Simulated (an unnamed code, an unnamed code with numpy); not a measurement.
# AlGaN2 (alloy, x = 0.5, one random ordering in a cell of 16 atoms, cell built by hand): Seebeck coefficient, 900 K against p-type doping, fitted and tested on a withheld row

The structure was built from a prototype and need not be the compound's stable phase.

System: AlGaN2 (alloy, x = 0.5, one random ordering in a cell of 16 atoms, cell built by hand), 4 Ga, 4 Al and 8 N in the cell, space group Ima2. Cell as run: a = 6.271, b = 6.271, c = 6.271 Å, angles 120.0, 120.0, 89.9°, 16 atoms.

Method: DFT r2SCAN, scalar-relativistic, plane waves, PAW; PAW set soft_1 (unnamed code). Settings shared by all rows: cutoff 600 eV. Semilocal functionals usually give gaps that are too small, and light masses that are too light along with them. Spin–orbit coupling is left out, which can shift and split bands of the heavier elements.

Boltzmann transport in rigid bands with a constant relaxation time, without phonon drag. Mean of the diagonal.

Computed values, one withheld:

```csv
p-type doping (cm⁻³),"Seebeck coefficient, 900 K (μV/K)"
1.000e17,?
1.000e18,803.4
3.000e18,708.8
1.000e19,605.1
3.000e19,510.5
1.000e20,407.0
3.000e20,313.3
1.000e21,212.6
```

Q: What Seebeck coefficient, 900 K should the row at p-type doping = 1.000e17 cm⁻³ hold? Fit a suitable law to the other rows.

**Law.** For a non-degenerate semiconductor the Seebeck coefficient moves by (k/e) ln 10 = 198 μV/K for each decade of carriers, a straight line in log10 n. Only rows with |S| over 200 μV/K (a picked bound, near the onset of degeneracy) and past any maximum of |S| are used. In symbols, S = c0 + c1 log10 n, with Seebeck coefficient, 900 K in μV/K.

**Fit.** Least squares on 7 rows: the means are 19.4901 for log10 n and 508.671 for the value; the sums about the means are Sxx = 7.00091 and Sxy = -1380.9. So c1 = Sxy/Sxx = -197.246 and c0 = 508.671 − c1 × 19.4901 = 4353.03.

```csv
p-type doping (cm⁻³),log10 n,computed,fit,computed − fit
1.000e18,18,803.4,802.60,0.80
3.000e18,18.477,708.8,708.52,0.28
1.000e19,19,605.1,605.36,-0.26
3.000e19,19.477,510.5,511.27,-0.77
1.000e20,20,407.0,408.11,-1.11
3.000e20,20.477,313.3,314.02,-0.72
1.000e21,21,212.6,210.86,1.74
```

The slope is -197 μV/K a decade, 99 % of the non-degenerate 198.

**Prediction.** At p-type doping = 1.000e17 cm⁻³, log10 n = 17, so the law predicts 999.85 μV/K. The computed value is 1001.9 μV/K, 2.05 above the prediction (0.2 % of it). The row lies beyond the fitted rows, so this is an extrapolation. The miss is 2.2 times the rms residual of the fit, 0.94.

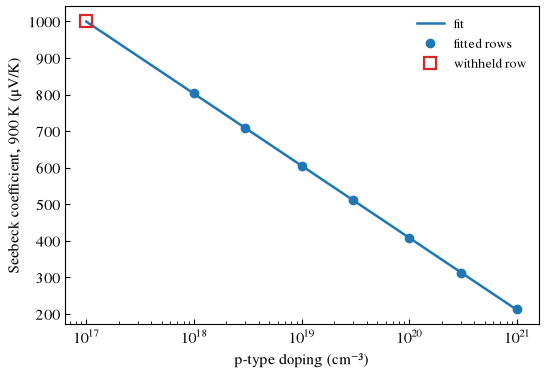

The rows, the fitted law and the withheld row.

Measured cost of this study's runs, whether or not they are used above (unnamed code, r2SCAN, AlGaN2, 16 atoms, k-mesh 4×4×4, cutoff 600 eV), all on 4 threads of Intel Xeon at 2.50GHz (Skylake/Cascade Lake), shared host:

| run | dense mesh | runs | wall time |
| --- | --- | --- | --- |
| SCF | – | 1 | 26 s |
| cell relaxation | – | 3 | 93 s to 1.9 min each |
| SCF, dense-mesh levels and bands, from a saved state | 8×8×8 | 1 | 2.4 min |
| SCF and states at listed k-points, from a saved state | – | 1 | 1.8 min |

Each time is that of one step. Some steps read the files of earlier runs, which need not all be listed here.

[Launcher and loader lines and one remark on files are left out of these logs.]

[Logs are printed without paths, hosts, clocks, repeated set-up lines and the standing remarks that a program may print on its own settings, such as how far it seeks lower states.]

[Hosts, paths, dates, database ids (printed as entryN), source tags and the programs' standing remarks are cut or masked in the printed files.]
